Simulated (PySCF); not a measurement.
# Run report: C$_{8}$H$_{26}$O$_{15}$Si$_{10}$, NMR shielding calculation

The run: NMR shielding calculation of C$_{8}$H$_{26}$O$_{15}$Si$_{10}$. Method and program: GIAO KT3/pcSseg-1 NMR shielding, non-relativistic, gas phase (PySCF 2.14.0).

The geometry comes from this level: GFN2-xTB. Figures and captions count atoms from 1; the log counts them from 0 in places.

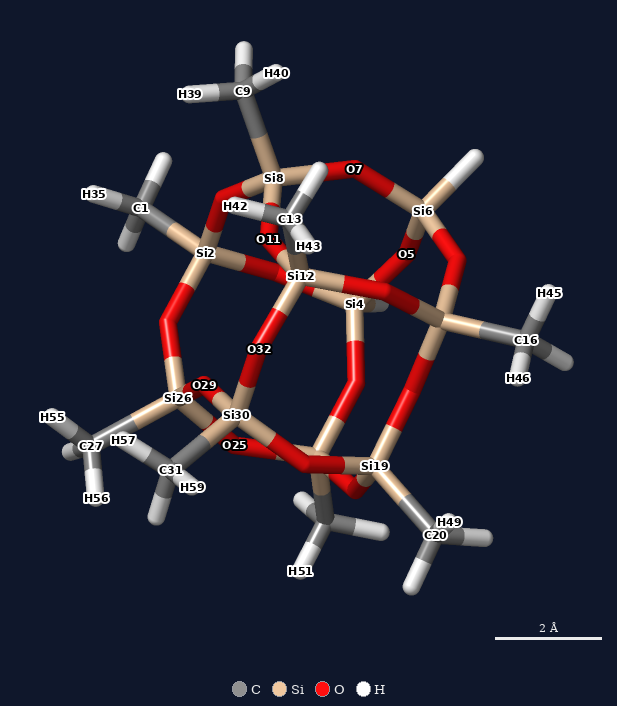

The input geometry (stick view, seen at a tilt; atoms are numbered from 1 in the order of the input).

### Input file
```
{"job": {"kind": "nmr", "xc": "KT3", "basis": "pcSseg-1", "pop": false}, "charge": 0, "multiplicity": 1}
C     -2.056167     4.694851    -0.934736
Si    -1.263442     2.988224    -0.789973
O     -1.384504     2.246147    -2.225529
Si    -0.994440     0.934702    -3.079431
O      0.589688     0.829793    -3.349825
Si     2.086531     0.837444    -2.754127
O      2.302267     1.979340    -1.635994
Si     1.758637     2.530089    -0.209842
C      2.928976     3.901960     0.358633
O      0.286633     3.179853    -0.362995
O      1.692857     1.329593     0.870477
Si     2.378236     0.010209     1.507038
C      3.901218     0.440298     2.535802
O      2.850401    -1.039136     0.365945
Si     2.354050    -1.697097    -1.030393
C      3.469202    -3.175228    -1.408626
O      2.520711    -0.624692    -2.231405
O      0.801011    -2.139351    -0.951741
Si    -0.376751    -2.886839    -0.131995
C     -0.173350    -4.764159    -0.151982
O     -1.778734    -2.524452    -0.859229
Si    -2.540033    -1.199948    -1.401031
C     -4.111046    -1.750496    -2.291299
O     -1.553830    -0.421693    -2.423544
O     -2.978153    -0.262394    -0.155296
Si    -2.410188     0.730443     0.994387
C     -3.777681     0.963154     2.279556
O     -2.068001     2.175911     0.356776
O     -1.071839     0.145106     1.685116
Si    -0.276376    -1.100177     2.341665
C     -0.916574    -1.522728     4.066984
O      1.282381    -0.679555     2.482312
O     -0.414882    -2.428513     1.422261
H     -1.568179     5.295911    -1.693253
H     -1.990188     5.229822     0.005699
H     -3.105183     4.616328    -1.197105
H     -1.602467     1.136670    -4.380269
H      2.986848     1.165401    -3.838935
H      2.628182     4.282921     1.328596
H      3.946283     3.536501     0.447605
H      2.934876     4.734809    -0.336042
H      3.654525     1.164753     3.303258
H      4.315623    -0.433648     3.025185
H      4.676381     0.868743     1.910371
H      4.500237    -2.874490    -1.557922
H      3.447332    -3.899369    -0.601418
H      3.137575    -3.675990    -2.311677
H     -1.003557    -5.259873     0.338461
H      0.736754    -5.058355     0.358812
H     -0.119638    -5.135352    -1.169008
H     -4.781765    -2.279113    -1.623292
H     -3.874298    -2.412820    -3.116436
H     -4.644946    -0.896203    -2.692854
H     -4.660341     1.425994     1.852418
H     -3.430971     1.595661     3.089442
H     -4.074622     0.011544     2.707313
H     -0.879328    -0.653505     4.713649
H     -1.944879    -1.863443     4.025938
H     -0.326291    -2.304695     4.530944
```

The first line tells a small driver script what to run in PySCF; the rest is the geometry in Å.

Command:
```bash
OMP_NUM_THREADS=4 python <driver script> task.json out
```

### What the program printed
```
start: PBE on a coarse grid of 53706 points
cycle   1  E = -4339.8141724463  dE =  6.697e+00  |g| = 3.242e+00  |ddm| = 8.391e+00
cycle   2  E = -4335.9040552779  dE =  3.910e+00  |g| = 5.542e+00  |ddm| = 6.566e+00
cycle   3  E = -4341.6094890190  dE = -5.705e+00  |g| = 4.695e-01  |ddm| = 4.910e+00
cycle   4  E = -4341.6485102532  dE = -3.902e-02  |g| = 2.243e-01  |ddm| = 5.841e-01
cycle   5  E = -4341.6602965952  dE = -1.179e-02  |g| = 4.586e-02  |ddm| = 1.835e-01
cycle   6  E = -4341.6606124574  dE = -3.159e-04  |g| = 2.159e-02  |ddm| = 4.564e-02
cycle   7  E = -4341.6606964178  dE = -8.396e-05  |g| = 3.697e-03  |ddm| = 1.779e-02
final grid: 457717 points
cycle   8  E = -4388.0402332069  dE = -8.949e-02  |g| = 5.484e-01  |ddm| = 9.659e-01
cycle   9  E = -4387.9865734850  dE =  5.366e-02  |g| = 7.115e-01  |ddm| = 8.224e-01
cycle  10  E = -4388.0713724475  dE = -8.480e-02  |g| = 1.572e-01  |ddm| = 6.079e-01
cycle  11  E = -4388.0752479742  dE = -3.876e-03  |g| = 1.565e-02  |ddm| = 1.105e-01
cycle  12  E = -4388.0753005807  dE = -5.261e-05  |g| = 3.808e-03  |ddm| = 1.409e-02
cycle  13  E = -4388.0753045780  dE = -3.997e-06  |g| = 2.092e-03  |ddm| = 4.135e-03
cycle  14  E = -4388.0753024747  dE =  2.103e-06  |g| = 3.105e-04  |ddm| = 1.674e-03
cycle  15  E = -4388.0753064679  dE = -3.993e-06  |g| = 1.253e-04  |ddm| = 4.328e-04
cycle  16  E = -4388.0753066882  dE = -2.203e-07  |g| = 4.180e-05  |ddm| = 1.178e-04
converged SCF energy = -4388.0753066882

GIAO shielding tensors (ppm)
atom      isotropic    diamagn.    paramagn.     s11        s22        s33       span
  0 C      186.750     255.142     -68.392    180.930    182.500    196.819     15.889
  1 Si     436.846     898.336    -461.490    415.549    418.603    476.387     60.838
  2 O      213.120     417.075    -203.955    175.632    193.541    270.188     94.555
  3 Si     456.935     897.159    -440.225    454.543    457.548    458.713      4.170
  4 O      214.390     414.263    -199.873    174.628    191.536    277.006    102.378
  5 Si     453.957     894.623    -440.667    450.289    452.601    458.980      8.691
  6 O      211.552     417.270    -205.718    174.271    192.216    268.168     93.896
  7 Si     436.721     901.132    -464.411    416.037    422.633    471.492     55.455
  8 C      186.400     257.437     -71.037    180.510    182.609    196.082     15.572
  9 O      216.773     418.165    -201.392    178.924    196.604    274.792     95.868
 10 O      212.533     425.917    -213.383    186.165    199.354    252.080     65.915
 11 Si     431.297     901.625    -470.328    408.461    418.837    466.593     58.132
 12 C      186.788     258.529     -71.741    181.841    182.291    196.230     14.389
 13 O      210.227     420.601    -210.373    173.837    191.694    265.152     91.315
 14 Si     434.143     900.683    -466.540    413.356    419.337    469.737     56.381
 15 C      186.586     257.081     -70.496    181.007    182.548    196.201     15.194
 16 O      213.820     415.503    -201.683    173.277    194.257    273.926    100.648
 17 O      212.823     425.478    -212.655    186.781    197.954    253.733     66.952
 18 Si     431.809     901.134    -469.325    409.334    419.048    467.044     57.710
 19 C      186.710     257.968     -71.258    181.576    182.407    196.147     14.571
 20 O      214.457     417.018    -202.561    175.911    197.811    269.649     93.738
 21 Si     433.642     899.377    -465.734    409.738    419.484    471.705     61.966
 22 C      186.495     256.001     -69.505    180.815    181.978    196.692     15.877
 23 O      215.194     419.464    -204.270    183.246    197.083    265.254     82.007
 24 O      212.096     420.816    -208.720    175.512    193.294    267.481     91.969
 25 Si     436.551     902.378    -465.827    415.615    423.667    470.370     54.755
 26 C      186.352     259.382     -73.030    180.740    182.409    195.907     15.167
 27 O      215.676     419.071    -203.395    176.487    197.184    273.358     96.871
 28 O      212.694     427.170    -214.476    186.368    198.712    253.002     66.633
 29 Si     431.218     902.216    -470.998    408.834    417.868    466.952     58.118
 30 C      186.850     259.582     -72.732    181.687    182.591    196.273     14.585
 31 O      214.263     418.614    -204.351    175.852    199.385    267.552     91.700
 32 O      209.125     421.592    -212.467    173.126    190.591    263.656     90.530
 33 H       31.720      29.337       2.383     26.783     29.536     38.841     12.059
 34 H       31.702      31.918      -0.216     27.150     29.598     38.359     11.209
 35 H       31.713      30.515       1.199     26.680     29.836     38.624     11.944
 36 H       27.520      31.751      -4.231     23.280     23.922     35.358     12.078
 37 H       27.659      30.090      -2.431     23.360     23.817     35.800     12.440
 38 H       31.720      34.632      -2.912     27.610     29.546     38.004     10.395
 39 H       31.811      32.943      -1.132     26.767     30.548     38.120     11.353
 40 H       31.548      29.554       1.994     26.535     29.097     39.011     12.475
 41 H       31.773      34.594      -2.821     27.478     29.500     38.342     10.864
 42 H       31.567      31.689      -0.123     26.588     29.123     38.988     12.399
 43 H       31.829      33.657      -1.827     27.231     30.384     37.873     10.642
 44 H       31.536      29.785       1.751     26.458     29.041     39.109     12.651
 45 H       31.799      34.049      -2.250     27.133     30.535     37.730     10.597
 46 H       31.691      32.215      -0.524     27.284     29.462     38.327     11.043
 47 H       31.552      31.352       0.200     26.604     29.131     38.922     12.318
 48 H       31.835      34.471      -2.636     27.137     30.541     37.825     10.689
 49 H       31.752      32.556      -0.803     27.520     29.292     38.445     10.925
 50 H       31.604      30.953       0.651     26.793     29.355     38.665     11.872
 51 H       31.647      30.819       0.828     26.842     29.408     38.692     11.850
 52 H       31.761      31.749       0.013     26.744     30.223     38.318     11.574
 53 H       31.583      31.547       0.035     26.688     29.085     38.975     12.288
 54 H       31.735      35.490      -3.755     27.574     29.484     38.147     10.573
 55 H       31.818      35.456      -3.639     27.110     30.499     37.844     10.734
 56 H       31.753      35.386      -3.633     27.464     29.495     38.300     10.836
 57 H       31.844      35.357      -3.513     27.133     30.455     37.944     10.811
 58 H       31.562      32.237      -0.675     26.604     29.085     38.998     12.394
```

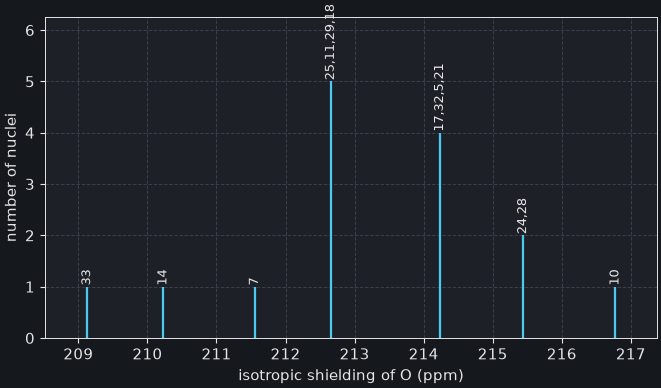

Isotropic shieldings of the oxygen nuclei in this fixed geometry, labelled by atom number; shielding grows to the right, so chemical shift grows to the left. The least shielded is O33 (209.1 ppm), the most shielded O10 (216.8 ppm).

### Results in brief

| quantity | value |
| --- | --- |
| outcome | converged |
| total energy | −4388.075307 hartree |
| HOMO | −7.44 eV |
| LUMO | −0.50 eV |
| dipole moment | 1.66 D |
| isotropic shielding, C | 186.4 to 186.9 ppm |
| isotropic shielding, Si | 431.2 to 456.9 ppm |
| isotropic shielding, O | 209.1 to 216.8 ppm |
| isotropic shielding, H | 27.5 to 31.8 ppm |
| hardware | 4 CPU threads, shared host |
| wall time | 65 s (CPU time 3.7 min) |
| peak memory | 2.2 GiB |

Hardware: 4 threads of Intel Xeon Platinum 8259CL. The machine was shared with other jobs.
